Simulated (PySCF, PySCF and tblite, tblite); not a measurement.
# C6H9BrO2: conformers and averaged spectra, part 3 of 3

PySCF and tblite. Atoms count from 0. The steps go on from the part before.

## Step 11: Couplings, conformer 2: B3LYP/6-31G*+pcJ-1

What the job is given:

```
{"job": {"xc": "B3LYP", "basis": {"default": "6-31G*", "H": "pcJ-1"}, "nuclei": ["H", "F", "P", "Si", "B"], "kind": "j"}, "charge": 0, "multiplicity": 1}
C     -2.377214    -0.975591    -0.048809
C     -1.159182    -0.108876    -0.138126
C      0.059503    -0.549696     0.159922
C      1.301127     0.282617     0.150947
C      2.533055    -0.530130     0.468378
O      2.562450    -1.695070     0.753638
O      3.637769     0.224384     0.393565
C     -1.408626     1.305268    -0.543369
Br    -1.379251     2.512506     1.025504
H     -2.874386    -1.036182    -1.017048
H     -2.115522    -1.978776     0.273975
H     -3.084894    -0.552539     0.664588
H      0.205287    -1.578737     0.455465
H      1.464581     0.769389    -0.815716
H      1.238507     1.085665     0.894462
H      4.424224    -0.300443     0.610360
H     -0.641836     1.695340    -1.210791
H     -2.394354     1.437190    -0.984630
```

Log:

```text
coarse grid: 71024 points
cycle   1  E = -2958.1874021723  dE =  2.407e-01  |g| = 1.010e+00  |ddm| = 3.895e+00
cycle   2  E = -2957.7654418633  dE =  4.220e-01  |g| = 1.786e+00  |ddm| = 2.320e+00
cycle   3  E = -2958.3648549937  dE = -5.994e-01  |g| = 3.595e-01  |ddm| = 1.712e+00
cycle   4  E = -2958.3895851973  dE = -2.473e-02  |g| = 9.246e-02  |ddm| = 3.367e-01
cycle   5  E = -2958.3909696520  dE = -1.384e-03  |g| = 2.796e-02  |ddm| = 7.718e-02
cycle   6  E = -2958.3911495781  dE = -1.799e-04  |g| = 6.018e-03  |ddm| = 2.934e-02
cycle   7  E = -2958.3911577766  dE = -8.198e-06  |g| = 1.812e-03  |ddm| = 7.949e-03
final grid: 151088 points
cycle   8  E = -2958.3911625190  dE =  1.468e-06  |g| = 3.164e-03  |ddm| = 5.883e-03
cycle   9  E = -2958.3911562553  dE =  6.264e-06  |g| = 6.109e-03  |ddm| = 8.617e-03
cycle  10  E = -2958.3911648222  dE = -8.567e-06  |g| = 6.073e-04  |ddm| = 5.537e-03
cycle  11  E = -2958.3911649028  dE = -8.058e-08  |g| = 8.987e-05  |ddm| = 6.246e-04
cycle  12  E = -2958.3911649045  dE = -1.731e-09  |g| = 1.944e-05  |ddm| = 8.985e-05
cycle  13  E = -2958.3911649046  dE = -7.412e-11  |g| = 6.497e-06  |ddm| = 2.124e-05
converged SCF energy = -2958.3911649046

Indirect spin-spin couplings (Hz)
  i      j    bonds     total        FC       PSO       DSO        SD
  9 H   10 H    2    -13.651   -13.269     2.096    -2.478         -
  9 H   11 H    2    -18.330   -18.162     2.112    -2.280         -
  9 H   12 H    4     -3.045    -2.820     0.623    -0.848         -
  9 H   13 H    5      3.723     3.853     0.372    -0.502         -
  9 H   14 H    5      4.326     4.630     0.735    -1.039         -
  9 H   15 H    7     -0.255     0.001     0.556    -0.812         -
  9 H   16 H    4     -1.225    -1.209     0.527    -0.544         -
  9 H   17 H    4      0.426    -0.390    -0.916     1.732         -
 10 H   11 H    2    -14.101   -13.796     2.060    -2.364         -
 10 H   12 H    4      0.315    -0.425    -1.416     2.155         -
 10 H   15 H    7     -0.201     0.003     0.466    -0.670         -
 10 H   16 H    4      1.657     2.019     1.124    -1.486         -
 10 H   17 H    4      0.484     0.708     1.091    -1.315         -
 11 H   12 H    4     -3.142    -2.963     0.616    -0.795         -
 11 H   13 H    5      3.614     3.916     0.716    -1.018         -
 11 H   14 H    5      4.504     4.693     0.324    -0.512         -
 11 H   15 H    7     -0.299    -0.030     0.566    -0.836         -
 11 H   16 H    4     -1.334    -0.947     1.084    -1.471         -
 11 H   17 H    4      0.344    -0.342    -0.526     1.212         -
 12 H   13 H    3      6.015     6.485     1.344    -1.813         -
 12 H   14 H    3      4.721     4.997     1.179    -1.455         -
 12 H   15 H    5     -0.503    -0.088     0.923    -1.338         -
 12 H   16 H    4     -1.946    -1.587     0.944    -1.303         -
 12 H   17 H    4      1.249     1.676     1.105    -1.533         -
 13 H   14 H    2    -25.465   -25.880     1.456    -1.041         -
 13 H   15 H    4     -0.855    -0.108     1.671    -2.418         -
 13 H   16 H    5      1.964     0.628    -2.006     3.342         -
 13 H   17 H    5      0.440     0.519     0.477    -0.556         -
 14 H   15 H    4     -1.103    -0.457     1.607    -2.253         -
 14 H   16 H    5      2.867     2.135    -0.643     1.375         -
 14 H   17 H    5     -0.302     0.159     0.728    -1.190         -
 15 H   16 H    7     -0.192    -0.013     0.591    -0.770         -
 15 H   17 H    7     -0.358    -0.011     0.708    -1.055         -
 16 H   17 H    2     -9.755   -10.251     1.771    -1.275         -
```

Wall time 49 s (1 thread of Arm Neoverse V2, shared host); peak memory 1.1 GiB.

Key values: HOMO -6.78 eV, LUMO -0.91 eV; dipole 1.77 D.

## Step 12: Couplings, conformer 3: B3LYP/6-31G*+pcJ-1

What the job is given:

```
{"job": {"xc": "B3LYP", "basis": {"default": "6-31G*", "H": "pcJ-1"}, "nuclei": ["H", "F", "P", "Si", "B"], "kind": "j"}, "charge": 0, "multiplicity": 1}
C     -1.855552     1.389612    -0.628295
C     -0.906960     0.344293    -0.127514
C     -0.182256     0.512568     0.975567
C      0.807516    -0.470455     1.537127
C      1.885092    -0.825146     0.529800
O      2.155296    -1.941385     0.178059
O      2.510006     0.258797     0.073398
C     -0.811019    -0.870444    -0.986939
Br     0.339203    -0.500278    -2.547326
H     -1.582948     1.682685    -1.642312
H     -2.872021     0.996640    -0.656510
H     -1.838588     2.271472     0.005239
H     -0.298810     1.430812     1.532394
H      1.301262    -0.029465     2.403738
H      0.317558    -1.396062     1.849798
H      3.158572     0.021392    -0.608662
H     -0.358384    -1.724306    -0.489060
H     -1.776727    -1.144413    -1.410159
```

Log:

```text
coarse grid: 71024 points
cycle   1  E = -2958.1836421454  dE =  2.555e-01  |g| = 1.010e+00  |ddm| = 3.891e+00
cycle   2  E = -2957.7720541747  dE =  4.116e-01  |g| = 1.775e+00  |ddm| = 2.136e+00
cycle   3  E = -2958.3603891133  dE = -5.883e-01  |g| = 3.576e-01  |ddm| = 1.552e+00
cycle   4  E = -2958.3851185442  dE = -2.473e-02  |g| = 9.610e-02  |ddm| = 3.426e-01
cycle   5  E = -2958.3866469602  dE = -1.528e-03  |g| = 3.090e-02  |ddm| = 8.489e-02
cycle   6  E = -2958.3868626718  dE = -2.157e-04  |g| = 7.670e-03  |ddm| = 3.238e-02
cycle   7  E = -2958.3868740947  dE = -1.142e-05  |g| = 3.678e-03  |ddm| = 1.022e-02
cycle   8  E = -2958.3868773531  dE = -3.258e-06  |g| = 7.168e-04  |ddm| = 3.580e-03
final grid: 151088 points
cycle   9  E = -2958.3869227607  dE =  2.107e-07  |g| = 1.391e-03  |ddm| = 3.022e-03
cycle  10  E = -2958.3869211913  dE =  1.569e-06  |g| = 3.003e-03  |ddm| = 3.760e-03
cycle  11  E = -2958.3869232036  dE = -2.012e-06  |g| = 1.938e-04  |ddm| = 2.496e-03
cycle  12  E = -2958.3869232118  dE = -8.182e-09  |g| = 3.626e-05  |ddm| = 1.901e-04
cycle  13  E = -2958.3869232120  dE = -2.660e-10  |g| = 1.062e-05  |ddm| = 3.783e-05
converged SCF energy = -2958.3869232120

Indirect spin-spin couplings (Hz)
  i      j    bonds     total        FC       PSO       DSO        SD
  9 H   10 H    2    -18.410   -18.377     2.035    -2.068         -
  9 H   11 H    2    -13.983   -13.799     2.005    -2.189         -
  9 H   12 H    4     -2.814    -2.643     0.651    -0.822         -
  9 H   14 H    5      3.554     3.862     0.755    -1.064         -
  9 H   15 H    7     -0.311    -0.049     0.274    -0.535         -
  9 H   16 H    4     -0.801    -0.350     1.009    -1.461         -
  9 H   17 H    4     -0.293    -0.824    -0.196     0.727         -
 10 H   11 H    2    -13.644   -13.318     2.079    -2.404         -
 10 H   12 H    4     -2.896    -2.665     0.632    -0.863         -
 10 H   14 H    5      4.093     4.219     0.351    -0.476         -
 10 H   15 H    7     -0.454    -0.035     0.745    -1.164         -
 10 H   16 H    4     -0.569    -0.416     0.734    -0.887         -
 11 H   12 H    4      0.302    -0.427    -1.407     2.137         -
 11 H   15 H    7     -0.272    -0.003     0.578    -0.848         -
 11 H   16 H    4      2.390     2.780     1.130    -1.519         -
 11 H   17 H    4      0.201     0.428     1.056    -1.283         -
 12 H   13 H    3     11.863    11.435    -0.262     0.690         -
 12 H   14 H    3      4.366     4.824     1.234    -1.692         -
 12 H   15 H    5     -0.320     0.151     1.190    -1.661         -
 12 H   16 H    4     -0.925    -0.543     0.979    -1.361         -
 12 H   17 H    4     -0.164     0.243     1.095    -1.502         -
 13 H   14 H    2    -15.344   -15.220     1.717    -1.840         -
 13 H   15 H    4     -1.159    -0.471     1.658    -2.345         -
 13 H   17 H    5     -0.287     0.088     0.993    -1.368         -
 14 H   15 H    4      2.878     3.606     1.662    -2.389         -
 14 H   16 H    5      1.190     0.040    -1.774     2.924         -
 14 H   17 H    5      1.732     1.663     0.260    -0.191         -
 15 H   17 H    7     -0.712    -0.017     0.834    -1.529         -
 16 H   17 H    2     -9.820   -10.392     1.604    -1.032         -
```

Run time: 49 s. Hardware: 1 thread of Arm Neoverse V2, shared host; peak memory 1.2 GiB.

Key values: HOMO -6.84 eV, LUMO -0.92 eV; dipole 2.59 D.

## Step 13: The ensemble: properties at wB97X-D/6-31G*

What the job is given:

```
{"job": {"study": "conf", "smiles": "C/C(=C/CC(=O)O)CBr", "search": {"seed": 8776, "n_embed": 200, "ff_keep": 26, "window": 3.0, "nmax": 6, "temps": [180, 230, 298.15, 330, 400], "t_ref": 298.15, "order": 0.0005}, "level": {"nmr": {"xc": "wB97X-D", "basis": "6-31G*"}, "sp": {"xc": "PBE0", "basis": "def2-SVP"}, "j": {"xc": "B3LYP", "basis": {"default": "6-31G*", "H": "pcJ-1"}, "nuclei": ["H", "F", "P", "Si", "B"]}}, "kind": "conf"}, "charge": 0, "multiplicity": 1}
C     -2.377214    -0.975591    -0.048809
C     -1.159182    -0.108876    -0.138126
C      0.059503    -0.549696     0.159922
C      1.301127     0.282617     0.150947
C      2.533055    -0.530130     0.468378
O      2.562450    -1.695070     0.753638
O      3.637769     0.224384     0.393565
C     -1.408626     1.305268    -0.543369
Br    -1.379251     2.512506     1.025504
H     -2.874386    -1.036182    -1.017048
H     -2.115522    -1.978776     0.273975
H     -3.084894    -0.552539     0.664588
H      0.205287    -1.578737     0.455465
H      1.464581     0.769389    -0.815716
H      1.238507     1.085665     0.894462
H      4.424224    -0.300443     0.610360
H     -0.641836     1.695340    -1.210791
H     -2.394354     1.437190    -0.984630
```

Log:

```text
conformer  sym    E(xTB)   E(DFT)   G(298.15 K)  weight  dipole/D
    1     C1      0.000    0.000    0.692   0.2308    2.674
    2     C1      1.181    0.101    0.000   0.7425    1.636
    3     C1      0.921    1.113    1.971   0.0267    2.397

mean shielding (ppm) by class
class atoms           180 K      230 K   298.15 K      330 K      400 K
  0 C  0              173.0    173.009     173.02    173.025    173.034
  1 C  1             65.334     65.038      64.77      64.68      64.53
  2 C  2             72.545     72.755     72.959     73.033      73.16
  3 C  3            165.072    164.923    164.776    164.723    164.628
  4 C  4             34.975      34.92     34.876     34.862     34.842
  5 O  5            -47.082    -46.652    -46.402    -46.362    -46.362
  6 O  6            155.593    155.287     154.99    154.883    154.697
  7 C  7            156.135    156.196    156.249    156.267    156.295
  8 Br 8           2356.429   2356.897   2357.298   2357.426   2357.627
  9 H  9,10,11       30.632     30.634     30.635     30.635     30.636
 10 H  12            26.177     26.209     26.239      26.25     26.269
 11 H  13,14         29.334     29.335     29.337     29.338      29.34
 12 H  15            26.785     26.789     26.792     26.792     26.792
 13 H  16,17         28.706     28.682     28.661     28.654     28.642
```

Run time: 4.8 min. Hardware: 1 thread of Arm Neoverse V2, shared host. This counts the runs that the step sums up.

The search (ETKDG and KDG, MMFF94s, GFN2-xTB) embedded 200 structures, kept 3 distinct ones after the force field and 3 after xTB; 3 were carried on (window 3.0 kcal/mol at the search's own energies). Energies: PBE0/def2-SVP with D3(BJ).

Conformer by conformer (298 K):

| no. | group | mirror pair | ΔE xTB | ΔE DFT | ΔG | weight (%) | μ (D) | C1–C2–C3–C4 (°) | C2–C3–C4–O6 (°) | O5–C4–O6–H15 (°) | C0–C1–C7–Br8 (°) | A, B, C (GHz) |
| --- | --- | --- | --- | --- | --- | --- | --- | --- | --- | --- | --- | --- |
| 1 | C1 | yes | 0.00 | 0.00 | 0.69 | 23.1 | 2.67 | 82 | 98 | 0 | -94 | 1.81, 0.57, 0.49 |
| 2 | C1 | yes | 1.18 | 0.10 | 0.00 | 74.3 | 1.64 | -177 | 177 | -1 | 101 | 1.65, 0.53, 0.42 |
| 3 | C1 | yes | 0.92 | 1.11 | 1.97 | 2.7 | 2.40 | 57 | 55 | 4 | 79 | 1.35, 0.96, 0.66 |

Energies in kcal/mol. ΔG holds xTB vibrations and rotation, symmetry numbers and mirror pairs.

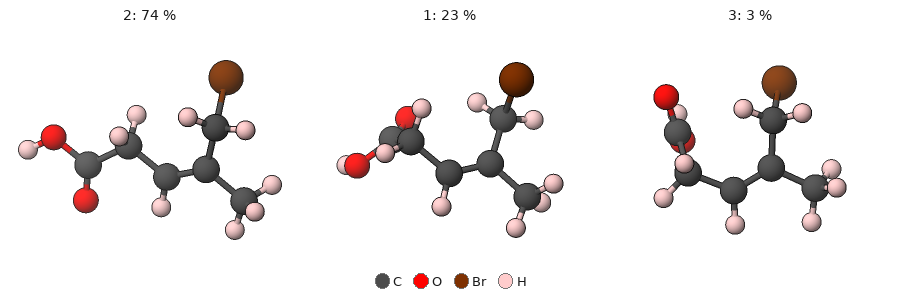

The conformers with their weights.

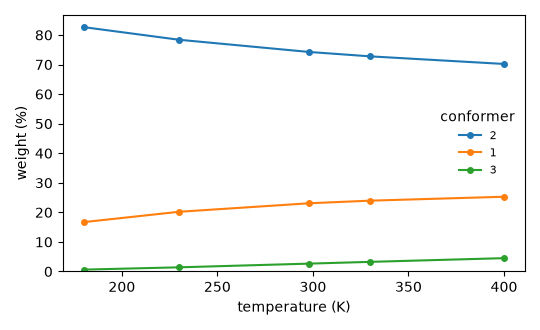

Weights against temperature.

How the weights hang on the way they are made:

| scheme | 2 | 1 | 3 | mean μ (D) |
| --- | --- | --- | --- | --- |
| DFT free energy | 74 | 23 | 3 | 1.90 |
| DFT energy, symmetry counted | 42 | 50 | 8 | 2.21 |
| DFT energy alone | 42 | 50 | 8 | 2.21 |
| xTB energy, symmetry counted | 10 | 74 | 16 | 2.53 |
| xTB free energy | 31 | 60 | 10 | 2.33 |
| lowest conformer only | 100 | 0 | 0 | 1.64 |
| equal weights | 33 | 33 | 33 | 2.24 |
| conformers found from three starts alone | 0 | 90 | 10 | 2.65 |

Shifts against references run at the same level (17O H2O 326.7, 13C TMS 196.9, 1H TMS 32.52 ppm of shielding), by class of atoms, at 298 K:

| atoms | environment | no. 2 | no. 1 | no. 3 | average |
| --- | --- | --- | --- | --- | --- |
| C4 | carboxylic acid carbon | 161.6 | 163.2 | 161.6 | 162.0 |
| C1 | fully substituted alkene carbon | 130.2 | 137.8 | 134.2 | 132.1 |
| C2 | alkene CH | 125.2 | 120.3 | 120.1 | 123.9 |
| C7 | allylic sp3 CH2 bonded to Br | 41.0 | 39.4 | 40.5 | 40.6 |
| C3 | sp3 CH2 α to a carbonyl | 31.2 | 34.5 | 35.2 | 32.1 |
| C0 | allylic methyl carbon | 23.9 | 23.7 | 23.3 | 23.8 |
| H12 | hydrogen on an alkene CH | 6.47 | 5.74 | 5.68 | 6.28 |
| H15 | hydrogen on an acid hydroxyl oxygen | 5.76 | 5.61 | 5.91 | 5.73 |
| H16, H17 | hydrogen on an allylic sp3 CH2 bonded to Br | 3.70 | 4.33 | 3.96 | 3.86 |
| H13, H14 | hydrogen on an sp3 CH2 α to a carbonyl | 3.18 | 3.20 | 2.99 | 3.18 |
| H9, H10, H11 | hydrogen on an allylic methyl carbon | 1.89 | 1.86 | 1.87 | 1.88 |
| O5 | carbonyl oxygen | 376.3 | 360.3 | 393.3 | 373.1 |
| O6 | acid hydroxyl oxygen | 169.9 | 176.9 | 177.3 | 171.7 |
| Br8 | bromine bonded to C | 2354 (σ) | 2367 (σ) | 2357 (σ) | 2357 (σ) |

Couplings (Hz, B3LYP/6-31G*+pcJ-1; one pair named for each class), from conformers that hold 100 % of the weight:

| pair | bonds | no. 2 | no. 1 | no. 3 | average |
| --- | --- | --- | --- | --- | --- |
| H13–H14 | 2 | -25.5 | -11.5 | -15.3 | -22.0 |
| H9–H10 | 2 | -15.4 | -15.4 | -15.3 | -15.4 |
| H16–H17 | 2 | -9.8 | -10.2 | -9.8 | -9.9 |
| H12–H13 | 3 | 5.4 | 8.9 | 8.1 | 6.3 |
| H9–H12 | 4 | -2.0 | -1.9 | -1.8 | -1.9 |

Effective distances for nuclear Overhauser effects, ⟨r⁻⁶⟩^(−1/6) over all pairs of two classes (Å): H9···H12 2.75; H12···H13 2.80; H13···H16 2.83; H9···H16 3.01; H13···H15 3.50; H12···H16 3.95.

## Step 14: Shieldings, conformer 1: wB97X-D/6-31G*

What the job is given:

```
{"job": {"xc": "wB97X-D", "basis": "6-31G*", "scf": {"max_cycle": 2}, "kind": "nmr", "pop": false}, "charge": 0, "multiplicity": 1}
C     -1.828541     1.555098     0.624193
C     -0.899220     0.440881     0.254618
C      0.055551     0.008439     1.073928
C      0.986133    -1.141461     0.791921
C      2.110121    -0.626283    -0.077910
O      2.045786    -0.449350    -1.265815
O      3.199863    -0.338208     0.636212
C     -1.160049    -0.188910    -1.073546
Br    -2.328929    -1.768165    -0.862526
H     -1.617701     1.929402     1.621976
H     -1.736101     2.376591    -0.086263
H     -2.859372     1.201334     0.593335
H      0.212290     0.513117     2.016086
H      1.404023    -1.520223     1.722707
H      0.465927    -1.943355     0.266576
H      3.899675     0.024393     0.069679
H     -1.703197     0.480652    -1.737277
H     -0.255019    -0.547634    -1.557496
```

Log:

```text
final grid: 151088 points
cycle   1  E = -2958.0833602745  dE =  5.347e-01  |g| = 9.678e-01  |ddm| = 3.988e+00
cycle   2  E = -2957.9890842503  dE =  9.428e-02  |g| = 1.270e+00  |ddm| = 1.595e+00
SCF not converged, last energy = -2957.9890842503
```

It took 5.4 s on 1 thread of Arm Neoverse V2, shared host; peak memory 0.95 GiB.

**What went wrong.** The cap of 2 cycles ended the SCF at a gradient of 1.3e+00. Cure: raise the cap. Numbers from the part that failed are no properties of the molecule.

## Step 15: Shieldings, conformer 2: wB97X-D/6-31G*

What the job is given:

```
{"job": {"xc": "wB97X-D", "basis": "6-31G*", "scf": {"max_cycle": 2}, "kind": "nmr", "pop": false}, "charge": 0, "multiplicity": 1}
C     -2.377214    -0.975591    -0.048809
C     -1.159182    -0.108876    -0.138126
C      0.059503    -0.549696     0.159922
C      1.301127     0.282617     0.150947
C      2.533055    -0.530130     0.468378
O      2.562450    -1.695070     0.753638
O      3.637769     0.224384     0.393565
C     -1.408626     1.305268    -0.543369
Br    -1.379251     2.512506     1.025504
H     -2.874386    -1.036182    -1.017048
H     -2.115522    -1.978776     0.273975
H     -3.084894    -0.552539     0.664588
H      0.205287    -1.578737     0.455465
H      1.464581     0.769389    -0.815716
H      1.238507     1.085665     0.894462
H      4.424224    -0.300443     0.610360
H     -0.641836     1.695340    -1.210791
H     -2.394354     1.437190    -0.984630
```

Log:

```text
final grid: 151088 points
cycle   1  E = -2958.0800152877  dE =  5.327e-01  |g| = 9.731e-01  |ddm| = 4.009e+00
cycle   2  E = -2957.9859043985  dE =  9.411e-02  |g| = 1.275e+00  |ddm| = 1.759e+00
SCF not converged, last energy = -2957.9859043985
```

Run time: 5.3 s. Hardware: 1 thread of Arm Neoverse V2, shared host; peak memory 0.95 GiB.

**What went wrong.** The cap of 2 cycles ended the SCF at a gradient of 1.3e+00. Cure: raise the cap. Numbers from the part that failed are no properties of the molecule.

## Step 16: Boltzmann average: properties at wB97X-D/6-31G* (faulty)

What the job is given:

```
{"job": {"study": "conf", "smiles": "C/C(=C/CC(=O)O)CBr", "search": {"seed": 8776, "n_embed": 200, "ff_keep": 26, "window": 3.0, "nmax": 6, "temps": [180, 230, 298.15, 330, 400], "t_ref": 298.15, "order": 0.0005}, "level": {"nmr": {"xc": "wB97X-D", "basis": "6-31G*", "scf": {"max_cycle": 2}}, "sp": {"xc": "PBE0", "basis": "def2-SVP"}, "change": "too few SCF cycles", "top": 3}, "kind": "conf"}, "charge": 0, "multiplicity": 1}
C     -1.828541     1.555098     0.624193
C     -0.899220     0.440881     0.254618
C      0.055551     0.008439     1.073928
C      0.986133    -1.141461     0.791921
C      2.110121    -0.626283    -0.077910
O      2.045786    -0.449350    -1.265815
O      3.199863    -0.338208     0.636212
C     -1.160049    -0.188910    -1.073546
Br    -2.328929    -1.768165    -0.862526
H     -1.617701     1.929402     1.621976
H     -1.736101     2.376591    -0.086263
H     -2.859372     1.201334     0.593335
H      0.212290     0.513117     2.016086
H      1.404023    -1.520223     1.722707
H      0.465927    -1.943355     0.266576
H      3.899675     0.024393     0.069679
H     -1.703197     0.480652    -1.737277
H     -0.255019    -0.547634    -1.557496
```

Log:

```text
no average
```

Wall time 11 s (1 thread of Arm Neoverse V2, shared host). This counts the runs that the step sums up.

No conformer has a converged result at this level, so there is no average. The input was wrong on purpose: too few SCF cycles.

## Step 17: Summary of results

This closing draws on all 3 parts.

```
                               quantity                                                value
                             conformers  3; the first in weight is no. 2 (C1), 74 % at 298 K
                root-mean-square dipole                                               1.95 D
   averaged 13C shifts (wB97X-D/6-31G*)            162.0, 132.1, 123.9, 40.6, 32.1, 23.8 ppm
    averaged 1H shifts (wB97X-D/6-31G*)                     6.28, 5.73, 3.86, 3.18, 1.88 ppm
stages that failed or stayed incomplete                                                    3
```

In words: Conformer 2 leads with 74 % at 298 K, and its share goes from 83 % at 180 K to 70 % at 400 K. It is not the lowest in DFT energy (no. 1 is): thermal terms favour it. Among conformers over 5 %, C1 differs by 7.6 ppm, while the average moves by 0.8 ppm from 180 to 400 K. Among vicinal couplings, H12–H13 differs most between the conformers listed (5.4 for no. 2, 8.9 for no. 1, 8.1 for no. 3; average 6.3 Hz). Protons on O, N, S or Se exchange and bind to solvent, so their values hold for the lone molecule only. Spin-orbit coupling is left out, which matters at and beside the heavy atoms.
